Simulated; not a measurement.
# ScAs: crystal structure

ScAs in the cubic space group Pm3̄m, with a = 3.390 Å. Cell and atoms were relaxed with PBE.

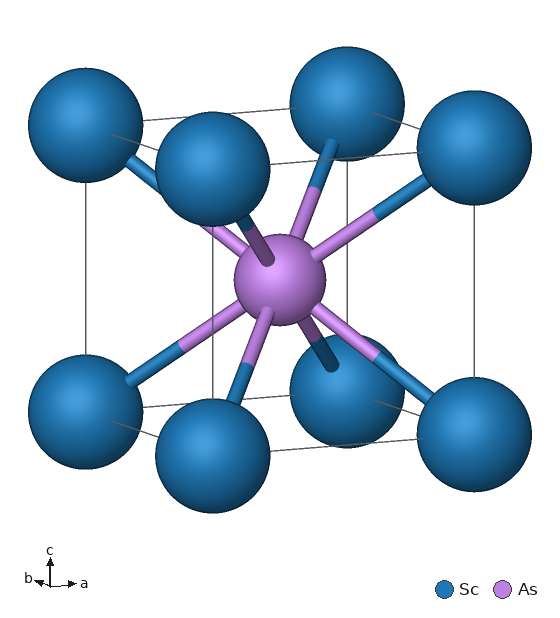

An atom on a face belongs half to this cell, one on an edge a quarter and one at a corner an eighth, since the neighbouring cells share it. That gives:

| element | place | drawn | share of each | atoms |
| --- | --- | --- | --- | --- |
| Sc | at a corner | 8 | 1/8 | 1 |
| As | inside | 1 | 1 | 1 |

So the cell holds 1 Sc and 1 As, which is one formula unit of ScAs.

Its volume is 38.97 Å³ and the atoms in it weigh 119.88 u, so the density is 119.88 × 1.6605 / 38.97 = 5.11 g/cm³.

This arrangement was built for the calculation; it isn't taken from a measured crystal.

Run time: 3.9 s on 4 threads of Arm Neoverse V2, shared host (cell relaxation, PBE, ScAs, 2 atoms, k-mesh 12×12×12, cutoff 420 eV).
